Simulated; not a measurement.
# HfN/SiC/TaN: the effect of an inserted layer, part 7 of 8

What does a monolayer at the interface do to tunnelling in HfN/SiC/TaN? The lower electrode is HfN rock salt(111), the upper one TaN rock salt(111); the barrier is SiC zinc blende(111) (whole bilayers). In the first transport cell, after relaxation, the nearest pair of electrode and barrier is N–C at 3.35 Å, at a slant, too long for a bond, at the lower face and Ta–Si at 2.97 Å, at a slant, at the upper one. A gap without bonds adds to the barrier. Added layers are forced onto the same net, whatever their own spacing. All share a net of side 3.15 Å, which strains the lower electrode by -1.7 %, the upper one by +0.8 % and the barrier by +1.7 %, against typed lattice constants near PBE's. The first steps treat the bulk electrodes alone.

PBE DFT, plane waves, PAW files (the session's first sound run).

So far, transmission at the Fermi level (a spin, zone mean): step 5 (T(E) of the junction, inserted clean, atomic planes in the barrier 6) 0.232; step 6 (conductance, inserted clean, atomic planes in the barrier 6) 0.245; step 8 (T(E) of the junction, inserted 2 monolayer of Pd at the left face, gap between …) 0.0966.

## Step 9: Conductance on a fine mesh, inserted 2 monolayer of Pd at the left face, gap between the electrodes 13.17 Å

Level of this step: PBE DFT, plane waves, PAW files; ballistic transmission by layer matching between semi-infinite leads.

The conductance of the changed junction, on the mesh and energies of the first conductance run.

Input file input.yaml:

```yaml
crystal:
  lattice:
    - [3.15, 0.0, 0.0]
    - [-1.575, 2.7279800219, 0.0]
    - [0.0, 0.0, 63.2363466894]
  atoms:
    - { symbol: "N", position: [0.66666667, 0.33333333, 0.1106958319] }
    - { symbol: Hf, position: [0.0, 0.0, 0.1318476653] }
    - { symbol: "N", position: [0.33333333, 0.66666667, 0.1529994988] }
    - { symbol: Hf, position: [0.66666667, 0.33333333, 0.1741513323] }
    - { symbol: "N", position: [0.0, 0.0, 0.1953031658] }
    - { symbol: Hf, position: [0.33333333, 0.66666667, 0.2164549993] }
    - { symbol: "N", position: [0.66666667, 0.33333333, 0.2376068328] }
    - { symbol: Hf, position: [0.0, 0.0, 0.2587586663] }
    - { symbol: "N", position: [0.33333333, 0.66666667, 0.2799104998] }
    - { symbol: Hf, position: [0.66666667, 0.33333333, 0.3010623333] }
    - { symbol: "N", position: [0.0, 0.0, 0.3222141668] }
    - { symbol: Hf, position: [0.33333333, 0.66666667, 0.3433660003] }
    - { symbol: "N", position: [0.66666667, 0.33333333, 0.3645178338] }
    - { symbol: Hf, position: [0.0, 0.0, 0.3856696673] }
    - { symbol: "N", position: [0.33333333, 0.66666667, 0.4025499809] }
    - { symbol: Pd, position: [0.66666667, 0.33333333, 0.4264728761] }
    - { symbol: Pd, position: [0.0, 0.0, 0.4567600366] }
    - { symbol: C, position: [0.33333333, 0.66666667, 0.4840281526] }
    - { symbol: Si, position: [0.66666667, 0.33333333, 0.4925074728] }
    - { symbol: C, position: [0.66666667, 0.33333333, 0.5230328911] }
    - { symbol: Si, position: [0.0, 0.0, 0.5325410773] }
    - { symbol: C, position: [0.0, 0.0, 0.5627646181] }
    - { symbol: Si, position: [0.33333333, 0.66666667, 0.5735735416] }
    - { symbol: Ta, position: [0.66666667, 0.33333333, 0.6108876807] }
    - { symbol: "N", position: [0.0, 0.0, 0.6302530274] }
    - { symbol: Ta, position: [0.33333333, 0.66666667, 0.6501800383] }
    - { symbol: "N", position: [0.66666667, 0.33333333, 0.6701070491] }
    - { symbol: Ta, position: [0.0, 0.0, 0.6900340599] }
    - { symbol: "N", position: [0.33333333, 0.66666667, 0.7099610707] }
    - { symbol: Ta, position: [0.66666667, 0.33333333, 0.7298880816] }
    - { symbol: "N", position: [0.0, 0.0, 0.7498150924] }
    - { symbol: Ta, position: [0.33333333, 0.66666667, 0.7697421032] }
    - { symbol: "N", position: [0.66666667, 0.33333333, 0.789669114] }
    - { symbol: Ta, position: [0.0, 0.0, 0.8095961249] }
    - { symbol: "N", position: [0.33333333, 0.66666667, 0.8295231357] }
    - { symbol: Ta, position: [0.66666667, 0.33333333, 0.8494501465] }
    - { symbol: "N", position: [0.0, 0.0, 0.8693771573] }
    - { symbol: Ta, position: [0.33333333, 0.66666667, 0.8893041681] }
kpoints:
  mp_grid: { grid: [12, 12, 1] }
scf:
  occupations: { method: fermi_dirac, width: 0.1 }
  max_iter: 150
hamiltonian:
  xc: pbe
output:
  transmission:
    kmesh: [30, 30]
    e_range: [-0.26, 0.27]
    de: 0.0375
    leads: [[6, 8], [30, 32]]
```

Command:

```console
$ dft run input.yaml --threads 4 --pin off --max-ram 10240MiB --backend cpu --events-out ev --progress --plain --runs-dir out
```

Numbers of over 12 decimals in the logs are rounded to 6 here.

What it wrote:

```text
[...]
Crystal: 38 atoms, lattice volume = 543.399 Å³
Basis set: ecut = 420 eV, 10495 PW (Γ)
Bands: 253, of which v1, the nominal top of the filled ones, is band 211 counted from 1 (210 counted from 0)
Symmetry: 6 space group operations
[...]
k-points: 19 of 144 (time reversal used)
[...]
SCF iter   1: F=—  HF=-211905.556412 eV  |F-HF|=—  |Δ(HF+E_count)|=         —  Δρ=2.71e-2  dr2=7.96e2  ethr=1.77e-3  ⟨swp⟩=7.2  Hψ=20232  notcnv=0  defer=36
[...]
SCF iter  12: F=-211903.104120 eV  HF=-211903.104120 eV  |F-HF|=3.18e-8  |Δ(HF+E_count)|=   6.03e-8  Δρ=1.15e-6  dr2=2.27e-8  ethr=2.38e-11  ⟨swp⟩=16.8  Hψ=21918  notcnv=0
SCF 1 converged in 12 iterations: F = -211903.104120 eV  dr2 = 2.27e-8
[...]
transmission: 467 of 4641 steps passed
transmission: 930 of 4641 steps passed
[...]
transmission: 4641 of 4641 steps passed
SCF converged after 12 iterations
Free energy (F): -211903.104120 eV
[...]
Internal energy: -211902.582099 eV  (E = F + TS)
E sigma→0 (E₀):  -211902.843110 eV
Entropy (-TS):   -0.522021 eV (-13.737 meV/atom)
Fermi energy:    14.610515 eV
[...]
--- Band table (eV; the first three rows and the last of 19) ---
  k-point 0: bands = [... 207 lower, 14.1197, 14.1955, 14.1955, 14.2345, 14.3737, 14.3775, 14.3775, 14.4135, ... 38 higher]
  k-point 1: bands = [... 207 lower, 13.9609, 14.0046, 14.1328, 14.3114, 14.3492, 14.3895, 14.4203, 14.5521, ... 38 higher]
  k-point 2: bands = [... 207 lower, 14.0962, 14.1844, 14.2758, 14.3113, 14.3857, 14.4082, 14.4650, 14.7060, ... 38 higher]
  k-point 18: bands = [... 207 lower, 14.6166, 14.6607, 14.8886, 15.2309, 15.2802, 15.3096, 15.5090, 15.5151, ... 38 higher]
--- Transmission ---
  basis      : 73 plane waves across, 51 finite elements along
  points     : 91, standing for a mesh of 30 x 30
[...]
filled         : 16.6 meV under the level at which it is neutral
    channels       : 1.286667e0 a spin
[...]
slowest decay  : 0.1375 /Å at (0.3333, 0.3000)
[...]
filled         : 1.2 meV under the level at which it is neutral
    channels       : 1.866667e0 a spin
[...]
slowest decay  : 0.0132 /Å at (0.3333, 0.3333)
  junction   : crystal 0 to crystal 1, 16.21 to 46.04 Å
    transmission   : 1.072783e-1 a spin
[...]
resistance     : 9.1796e-3 Ω µm² beyond half of each lead's own
```

The job ended after 5.5 min (4 threads of Arm Neoverse V1, shared host; peak memory 4 GiB).

Numbers from this step:

| Property | Result |
| --- | --- |
| transmission at the Fermi level (a spin, zone mean) | 0.1073 |
| channels of the lower lead | 1.287 |
| channels of the upper lead | 1.867 |
| ballistic conductance of the lower lead | 1.16e15 S/m² |
| junction conductance | 1.01e14 S/m² |
| error estimates by source, in the log's order | 0.4, 0, 10.6, 118.3, 7.8 % |
| resistance-area product beyond the leads | 0.009180 Ω um² |

One spin. Table of transmission, zone mean by energy, zero at the Fermi level:

```csv
energy (eV),"transmission, zone mean"
-0.260,0.0691
-0.223,0.0858
-0.185,0.125
-0.147,0.147
-0.110,0.132
-0.072,0.132
-0.035,0.135
0.003,0.107
0.040,0.0820
0.077,0.0750
0.115,0.0679
0.152,0.0627
0.190,0.0616
0.228,0.0606
0.265,0.0603
```

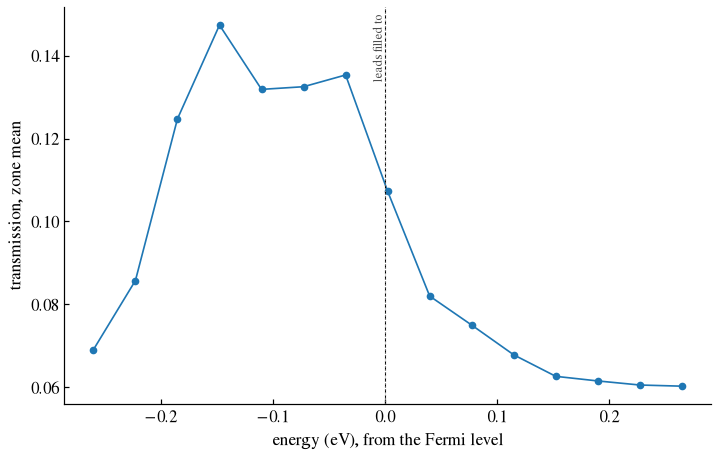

Transmission, zone mean against energy.

One spin. The open channels, zone mean by energy, zero at the Fermi level:

| energy (eV) | lower lead | upper lead |
| --- | --- | --- |
| -0.260 | 1.16 | 1.85 |
| -0.223 | 1.18 | 1.87 |
| -0.185 | 1.18 | 1.84 |
| -0.147 | 1.18 | 1.83 |
| -0.110 | 1.2 | 1.82 |
| -0.072 | 1.23 | 1.83 |
| -0.035 | 1.27 | 1.84 |
| 0.003 | 1.29 | 1.87 |
| 0.040 | 1.33 | 1.83 |
| 0.077 | 1.33 | 1.79 |
| 0.115 | 1.34 | 1.81 |
| 0.152 | 1.41 | 1.88 |
| 0.190 | 1.41 | 1.90 |
| 0.228 | 1.45 | 1.94 |
| 0.265 | 1.47 | 1.92 |

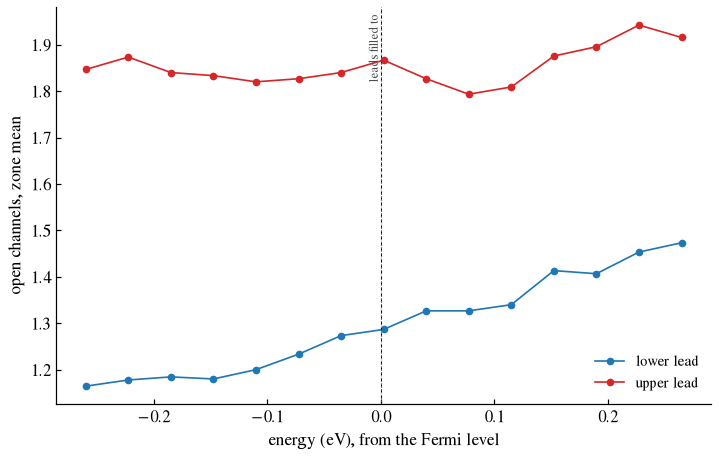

Open channels, zone mean, plotted against energy.

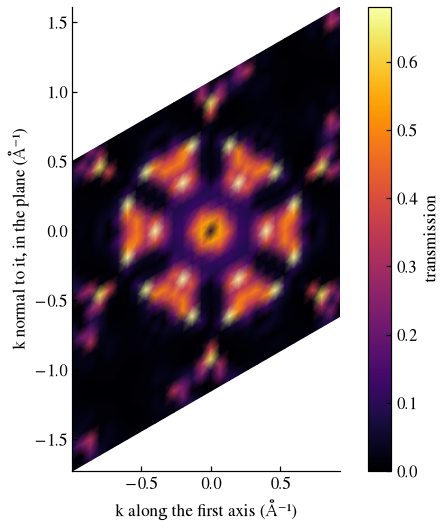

Transmission over k1 and k2. At 0.0025 eV from the Fermi level.

G = 1.0e14 S/m² (1/G = 0.00991 Ω µm²), 0.48 times the clean junction, a change inside the error estimates. The largest error estimate is 118 %, from the leads' potential steps. In the worse lead the potential repeats within 85 meV, which the program flags as too much for a lead, so G carries that doubt.

## Step 10: Relaxing the interfaces, 15 atoms, inserted 1 monolayer of Li at the left face

This step: PBE DFT, plane waves, PAW files.

System of this step: HfN/1 monolayer of Li/SiC/TaN. The cell holds 15 atoms: 2 Hf, 4 N, 1 Li, 3 C, 3 Si and 2 Ta. Its edges and angles: a = 3.150 Å, b = 3.150 Å, c = 34.795 Å, α = 90.0°, β = 90.0°, γ = 120.0°. Vacuum lies along c.

The new interface needs a relaxation of its own, since bond lengths at the faces set the dipole and the overlap. A short slab in vacuum serves: only the barrier and the layers next to it are taken over, and later cells can add or drop layers in the barrier's middle. The dipole correction removes the field that unlike faces would set up across the vacuum.

Input file input.yaml:

```yaml
crystal:
  lattice:
    - [3.15, 0.0, 0.0]
    - [-1.575, 2.7279800219, 0.0]
    - [0.0, 0.0, 34.7945291067]
  atoms:
    - { symbol: Hf, position: [0.33333333, 0.66666667, 0.2299212033] }
    - { symbol: "N", position: [0.66666667, 0.33333333, 0.2679415405] }
    - { symbol: Hf, position: [0.0, 0.0, 0.3059618778] }
    - { symbol: "N", position: [0.33333333, 0.66666667, 0.343982215] }
    - { symbol: Li, position: [0.66666667, 0.33333333, 0.3755963805] }
    - { symbol: C, position: [0.66666667, 0.33333333, 0.4356632948] }
    - { symbol: Si, position: [0.0, 0.0, 0.4536156512] }
    - { symbol: C, position: [0.0, 0.0, 0.5074727203] }
    - { symbol: Si, position: [0.33333333, 0.66666667, 0.5254250766] }
    - { symbol: C, position: [0.33333333, 0.66666667, 0.5792821457] }
    - { symbol: Si, position: [0.66666667, 0.33333333, 0.5972345021] }
    - { symbol: Ta, position: [0.0, 0.0, 0.6606721589] }
    - { symbol: "N", position: [0.33333333, 0.66666667, 0.6971410382] }
    - { symbol: Ta, position: [0.66666667, 0.33333333, 0.7336099175] }
    - { symbol: "N", position: [0.0, 0.0, 0.7700787967] }
kpoints:
  mp_grid: { grid: [8, 8, 1] }
scf:
  occupations: { method: fermi_dirac, width: 0.1 }
  max_iter: 150
hamiltonian:
  xc: pbe
efield:
  axis: 3
  dipole_correction: true
relax:
  f_tol: 0.04
  max_steps: 60
output:
  forces: true
```

What it wrote:

```text
[...]
Crystal: 15 atoms, lattice volume = 298.994 Å³
Basis set: ecut = 420 eV, 5781 PW (Γ), exchange–correlation on 48×48×480 points (8 copies of the dense FFT grid, shifted against one another)
Bands: 78, of which v1, the nominal top of the filled ones, is band 63 counted from 1 (62 counted from 0)
Symmetry: 6 space group operations
[...]
- { symbol: Si, position: [0.333333, 0.666667, 0.523102] }
    - { symbol: C, position: [0.333333, 0.666667, 0.579127] }
    - { symbol: Si, position: [0.666667, 0.333333, 0.598098] }
    - { symbol: Ta, position: [1.8797104870075903e-18, 0, 0.665271] }
    - { symbol: N, position: [0.333333, 0.666667, 0.700601] }
    - { symbol: Ta, position: [0.666667, 0.333333, 0.739384] }
    - { symbol: N, position: [-1.9955267733502396e-18, 0, 0.765197] }
[key lines of the parts left out:]
SCF converged after 8 iterations
Free energy (F): -55715.216086 eV
Fermi energy:    6.370892 eV
Dipole field:    D = -0.036272 V/Å  (p = -0.059934 e·Å, saw-weighted, corrected)
Work function:   Φ+ = 5.7662 eV   Φ− = 4.5040 eV
```

The job ended after 35 s (4 threads; peak memory 0.94 GiB; 2.2 min of CPU time).

Step by step:

```csv
step,energy less that of the first step (eV),largest force component (eV/Å)
1,0.0000,4.8561
2,-1.5312,1.6721
3,-1.6518,0.7654
4,-1.6820,0.3546
5,-1.6892,0.0655
6,-1.6897,0.0288
```

Forces are held to the 6 operations that the run works with; a distortion that breaks them can't arise in this run.

The atoms that moved most (Å):

```csv
atom,dx,dy,dz,length
Ta14,0.000,0.000,0.201,0.201
N15,0.000,0.000,-0.170,0.170
Ta12,0.000,0.000,0.160,0.160
N4,0.000,0.000,-0.149,0.149
Si7,0.000,0.000,-0.141,0.141
N13,0.000,0.000,0.120,0.120
Si9,0.000,0.000,-0.081,0.081
Hf3,0.000,0.000,0.066,0.066
```

The largest force component on a free atom ends at 0.029 eV/Å. The work functions of the outer faces are 4.50 and 5.77 eV.

## Step 11: The open system: T(E), inserted 1 monolayer of Li at the left face, gap between the electrodes 11.33 Å

This step: PBE DFT, plane waves, PAW files; ballistic transmission by layer matching between semi-infinite leads.

System of this step: HfN/1 monolayer of Li/SiC/TaN. The cell holds 37 atoms: 15 N, 7 Hf, 1 Li, 3 C, 3 Si and 8 Ta. Its edges and angles: a = 3.150 Å, b = 3.150 Å, c = 61.435 Å, α = 90.0°, β = 90.0°, γ = 120.0°. Regions: left electrode, 15 atoms (8 N and 7 Hf); barrier, 7 atoms (1 Li, 3 C and 3 Si); right electrode, 15 atoms (8 Ta and 7 N). Vacuum lies along c.

A wide window again for the changed junction, to set beside the clean one.

Input file input.yaml:

```yaml
crystal:
  lattice:
    - [3.15, 0.0, 0.0]
    - [-1.575, 2.7279800219, 0.0]
    - [0.0, 0.0, 61.4353288947]
  atoms:
    - { symbol: "N", position: [0.66666667, 0.33333333, 0.1139409543] }
    - { symbol: Hf, position: [0.0, 0.0, 0.1357128679] }
    - { symbol: "N", position: [0.33333333, 0.66666667, 0.1574847816] }
    - { symbol: Hf, position: [0.66666667, 0.33333333, 0.1792566952] }
    - { symbol: "N", position: [0.0, 0.0, 0.2010286089] }
    - { symbol: Hf, position: [0.33333333, 0.66666667, 0.2228005226] }
    - { symbol: "N", position: [0.66666667, 0.33333333, 0.2445724362] }
    - { symbol: Hf, position: [0.0, 0.0, 0.2663443499] }
    - { symbol: "N", position: [0.33333333, 0.66666667, 0.2881162635] }
    - { symbol: Hf, position: [0.66666667, 0.33333333, 0.3098881772] }
    - { symbol: "N", position: [0.0, 0.0, 0.3316600908] }
    - { symbol: Hf, position: [0.33333333, 0.66666667, 0.3534320045] }
    - { symbol: "N", position: [0.66666667, 0.33333333, 0.3752039182] }
    - { symbol: Hf, position: [0.0, 0.0, 0.3969758318] }
    - { symbol: "N", position: [0.33333333, 0.66666667, 0.4150110377] }
    - { symbol: Li, position: [0.66666667, 0.33333333, 0.4349531223] }
    - { symbol: C, position: [0.66666667, 0.33333333, 0.4702057168] }
    - { symbol: Si, position: [0.0, 0.0, 0.4772437749] }
    - { symbol: C, position: [0.0, 0.0, 0.5099572724] }
    - { symbol: Si, position: [0.33333333, 0.66666667, 0.5188857548] }
    - { symbol: C, position: [0.33333333, 0.66666667, 0.5506160062] }
    - { symbol: Si, position: [0.66666667, 0.33333333, 0.5613603002] }
    - { symbol: Ta, position: [0.0, 0.0, 0.5994040852] }
    - { symbol: "N", position: [0.33333333, 0.66666667, 0.6194136474] }
    - { symbol: Ta, position: [0.66666667, 0.33333333, 0.6399248319] }
    - { symbol: "N", position: [0.0, 0.0, 0.6604360164] }
    - { symbol: Ta, position: [0.33333333, 0.66666667, 0.6809472009] }
    - { symbol: "N", position: [0.66666667, 0.33333333, 0.7014583854] }
    - { symbol: Ta, position: [0.0, 0.0, 0.7219695698] }
    - { symbol: "N", position: [0.33333333, 0.66666667, 0.7424807543] }
    - { symbol: Ta, position: [0.66666667, 0.33333333, 0.7629919388] }
    - { symbol: "N", position: [0.0, 0.0, 0.7835031233] }
    - { symbol: Ta, position: [0.33333333, 0.66666667, 0.8040143078] }
    - { symbol: "N", position: [0.66666667, 0.33333333, 0.8245254923] }
    - { symbol: Ta, position: [0.0, 0.0, 0.8450366768] }
    - { symbol: "N", position: [0.33333333, 0.66666667, 0.8655478612] }
    - { symbol: Ta, position: [0.66666667, 0.33333333, 0.8860590457] }
kpoints:
  mp_grid: { grid: [12, 12, 1] }
scf:
  occupations: { method: fermi_dirac, width: 0.1 }
  max_iter: 150
hamiltonian:
  xc: pbe
output:
  transmission:
    kmesh: [12, 12]
    e_range: [-4, 2]
    de: 0.1
    leads: [[6, 8], [29, 31]]
  dos: { projected: true, e_range: [-6, 5], de: 0.05 }
  write_potential: true
  write_density: true
  volumetric_format: npy
```

What it wrote:

```text
[...]
Crystal: 37 atoms, lattice volume = 527.922 Å³
Basis set: ecut = 420 eV, 10213 PW (Γ)
Bands: 233, of which v1, the nominal top of the filled ones, is band 194 counted from 1 (193 counted from 0)
Symmetry: 6 space group operations
[...]
k-points: 19 of 144 (time reversal used)
[...]
--- Transmission ---
  basis      : 73 plane waves across, 61 finite elements along
  points     : 19, standing for a mesh of 12 x 12
[...]
channels       : 1.333333e0 a spin
[...]
slowest decay  : 0.3536 /Å at (0.3333, 0.3333)
[...]
channels       : 1.875000e0 a spin
[...]
slowest decay  : 0.0136 /Å at (0.3333, 0.3333)
  junction   : crystal 0 to crystal 1, 16.21 to 44.24 Å
    transmission   : 1.244889e-1 a spin
[...]
[key lines of the parts left out:]
SCF converged after 14 iterations
Free energy (F): -198164.405559 eV
Fermi energy:    13.907203 eV
```

The job ended after 4.5 min (4 threads; peak memory 4.3 GiB).

One spin. Transmission, zone mean against energy, zero at the Fermi level:

```csv
energy (eV),"transmission, zone mean"
-4.0000,0.00793
-3.8000,1.2e-4
-3.5000,6.1e-5
-3.3000,1.6e-4
-3.0000,7.6e-5
-2.8000,5.9e-5
-2.5000,0.00324
-2.3000,0.0239
-2.0000,0.0226
-1.8000,0.0142
-1.5000,0.00364
-1.3000,0.00404
-1.0000,0.00582
-0.8000,0.00947
-0.5000,0.0166
-0.3000,0.170
-0.1000,0.235
0.0000,0.124
0.2000,0.0297
0.5000,0.00607
0.7000,0.00374
1.0000,0.00141
1.2000,0.00130
1.5000,0.00171
1.7000,0.00105
2.0000,0.00273
```

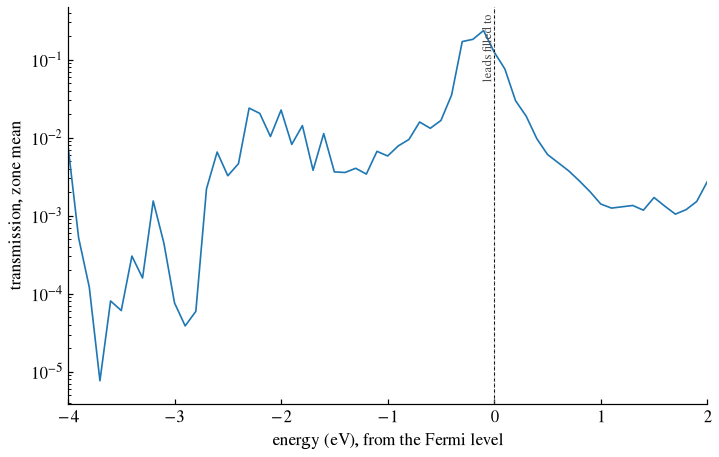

Transmission, zone mean against energy.

At the Fermi level the transmission is 0.12, as a zone mean for one spin on this coarse mesh. In the worse lead the potential repeats within 83 meV, which the program flags as too much for a lead, so G carries that doubt.

(Continued in part 8 of 8.)

[Logs are printed without paths, hosts, clocks, repeated set-up lines and the standing remarks that a program may print on its own settings, such as how far it seeks lower states.]

[Hosts, paths, dates, database ids (printed as entryN), source tags and the programs' standing remarks are cut or masked in the printed files.]
